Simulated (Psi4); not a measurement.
# Mg2O2 ((MgO)2 ring) at B2PLYP/def2-SVPD (density fitting for correlation)

Aim: the vertical electron affinity of Mg2O2 ((MgO)2 ring) at B2PLYP/def2-SVPD (density fitting for correlation), from 2 runs. 

The calculation is run with Psi4 1.11.

2 further runs of the same task are left out: 2 set aside as unsound or not needed.

## Step 1: The structure to begin with

Mg2O2 has 4 atoms, charge 0, and is taken as a singlet. Geometry: a GFN2-xTB relaxation, a rough one for these elements and not checked as a minimum.

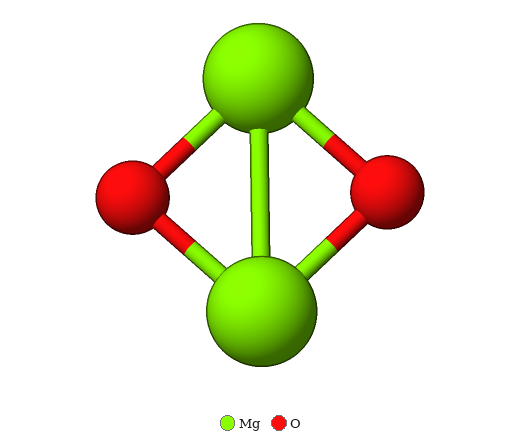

Viewed from a chosen angle; magnesium green, oxygen red.

## Step 2: A single-point energy at B2PLYP/def2-SVPD (density fitting for correlation)

The input, mg2o2.inp:

```
memory 1600 MB

molecule {
  0 1
  Mg
  O 1 1.849401
  Mg 2 1.851972 1 87.09853
  O 3 1.849497 2 92.90152 1 0.00633
  symmetry c1
}

set puream true
set e_convergence 1e-09
set d_convergence 1e-08
set scf_type pk
set dft_radial_points 99
set dft_spherical_points 590
set num_frozen_docc 4

e_tot, wfn = energy("b2plyp/def2-SVPD", return_wfn=True)
```

The run is started by

```bash
psi4 -n 1 mg2o2.inp mg2o2.out
```

mg2o2.out, cut to the lines that bear on the results:

```text
[...]
  Running in c1 symmetry.
[...]
  Nuclear repulsion =  152.302887971258770
[...]
  Multiplicity = 1
[...]
  Nalpha       = 20
  Nbeta        = 20
[...]
    Number of basis functions: 88
[...]
   @RKS iter   1:  -549.16068065116303   -5.68302e-01   1.43724e-02 DIIS/ADIIS
[...]
   @RKS iter  12:  -549.88741522758062   -6.59384e-12   3.40170e-09 DIIS
[...]
    Orbital Energies [Eh]
    ---------------------
    Doubly Occupied:
       1A    -47.725834     2A    -47.725712     3A    -19.596960
       4A    -19.596946     5A     -3.366276     6A     -3.365945
       7A     -2.020448     8A     -2.019952     9A     -2.019676
      10A     -2.017171    11A     -2.015861    12A     -2.015215
      13A     -0.905217    14A     -0.883097    15A     -0.320728
      16A     -0.313363    17A     -0.284587    18A     -0.281797
      19A     -0.245979    20A     -0.244033
[...]
  @RKS Final Energy:  -549.88741522758062
   => Energetics <=
    Nuclear Repulsion Energy =            152.3028879712587695
    One-Electron Energy =               -1073.1987612434857056
    Two-Electron Energy =                 395.0624225470390911
    DFT Exchange-Correlation Energy =     -24.0539645023927697
    Empirical Dispersion Energy =           0.0000000000000000
    VV10 Nonlocal Energy =                  0.0000000000000000
    Total Energy =                       -549.8874152275806182
[...]
 Multipole Moments:
 ------------------------------------------------------------------------------------
     Multipole            Electronic (a.u.)      Nuclear  (a.u.)        Total (a.u.)
 ------------------------------------------------------------------------------------
 L = 1.  Multiply by 2.5417464519 to convert [e a0] to [Debye]
 Dipole X            :         -0.0003770           -0.0000006           -0.0003775
 Dipole Y            :          0.0000073            0.0000000            0.0000073
 Dipole Z            :          0.0002062            0.0000003            0.0002065
 Magnitude           :                                                    0.0004304
[...]
```

Run time: 6.3 s. Hardware: 1 thread of Intel Xeon 6975P-C (Granite Rapids), shared host; peak memory 0.84 GiB.

## Step 3: The doublet anion at the same level

The input, mg2o2.xyz:

```xyz
4
Mg2O2
Mg    -0.639390    -0.699190    -0.853290
O      1.155900    -0.343360    -0.587580
Mg     0.639430     0.699280     0.853240
O     -1.155940     0.343270     0.587640
```

The input, mg2o2_ase.py:

```python
import numpy as np
from ase.calculators.psi4 import Psi4
from ase.io import read

mol = read('mg2o2.xyz')
calc = Psi4(atoms=mol, method='b2plyp', basis='def2-SVPD', memory='1600MB', num_threads=1, charge=-1, multiplicity=2, label='calc', reference='uks')
calc.psi4.set_options({'puream': True, 'e_convergence': 1e-09, 'd_convergence': 1e-08, 'scf_type': 'pk', 'dft_radial_points': 99, 'dft_spherical_points': 590, 'num_frozen_docc': 4, 'maxiter': 200})
mol.calc = calc

print(f'energy: {mol.get_potential_energy():.6f} eV')
```

The run is started by

```bash
python mg2o2_ase.py
```

calc.dat, cut to the lines that bear on the results:

```text
[...]
  Running in c1 symmetry.
[...]
  Nuclear repulsion =  152.302873836221238
[...]
  Multiplicity = 2
[...]
  Nalpha       = 21
  Nbeta        = 20
[...]
    Number of basis functions: 88
[...]
   @UKS iter   1:  -549.05718662444997   -4.64808e-01   1.50134e-02 ADIIS/DIIS
[...]
   @UKS iter  16:  -549.92626675346060   -5.00222e-12   3.39917e-09 DIIS
[...]
   @S^2 Observed:                7.835960778E-01
[...]
    Orbital Energies [Eh]
    ---------------------
    Alpha Occupied:
       1A    -47.528369     2A    -47.528249     3A    -19.440159
       4A    -19.440146     5A     -3.172342     6A     -3.171989
       7A     -1.826603     8A     -1.825608     9A     -1.825304
      10A     -1.823181    11A     -1.822067    12A     -1.821370
      13A     -0.743616    14A     -0.721870    15A     -0.163176
      16A     -0.146698    17A     -0.123131    18A     -0.111784
      19A     -0.089308    20A     -0.087706    21A     -0.009060
    Alpha Virtual:
      22A      0.074209    23A      0.137235    24A      0.137952
      25A      0.140809    26A      0.143358    27A      0.150542
[...]
  @UKS Final Energy:  -549.92626675346060
   => Energetics <=
    Nuclear Repulsion Energy =            152.3028738362212380
    One-Electron Energy =               -1080.2741947907747999
    Two-Electron Energy =                 402.1639648221886318
    DFT Exchange-Correlation Energy =     -24.1189106210956972
    Empirical Dispersion Energy =           0.0000000000000000
    VV10 Nonlocal Energy =                  0.0000000000000000
    Total Energy =                       -549.9262667534605953
[...]
 Multipole Moments:
 ------------------------------------------------------------------------------------
     Multipole            Electronic (a.u.)      Nuclear  (a.u.)        Total (a.u.)
 ------------------------------------------------------------------------------------
 L = 1.  Multiply by 2.5417464519 to convert [e a0] to [Debye]
 Dipole X            :         -0.0001734            0.0000002           -0.0001732
 Dipole Y            :         -0.0001859            0.0000005           -0.0001854
 Dipole Z            :         -0.0005283           -0.0000003           -0.0005286
 Magnitude           :                                                    0.0005863
[...]
```

Standard output:

```text
energy: -14969.091147 eV
```

Run time: 12 s. Hardware: 1 thread of Intel Xeon 6975P-C (Granite Rapids), shared host; peak memory 0.85 GiB.

## Step 4: Outcome

At B2PLYP/def2-SVPD (density fitting for correlation), 4 core orbitals frozen:

| quantity | value |
| --- | --- |
| singlet Mg2O2: total energy | -550.05903 Eh |
| singlet Mg2O2: HOMO energy (SCF part's orbitals) | -6.64 eV |
| singlet Mg2O2: LUMO energy (SCF part's orbitals) | -1.82 eV |
| singlet Mg2O2: HOMO–LUMO gap (SCF part's orbitals) | 4.82 eV |
| doublet anion: total energy | -550.10396 Eh |
| doublet anion: HOMO energy (SCF part's orbitals) (highest over α and β) | -0.25 eV |
| doublet anion: LUMO energy (SCF part's orbitals) (lowest over α and β) | 2.02 eV |
| doublet anion: ⟨S²⟩ | 0.784 |
| vertical electron affinity (to the doublet anion) | 1.222 eV |

At fixed nuclei the extra electron is bound by 1.22 eV (118 kJ/mol).
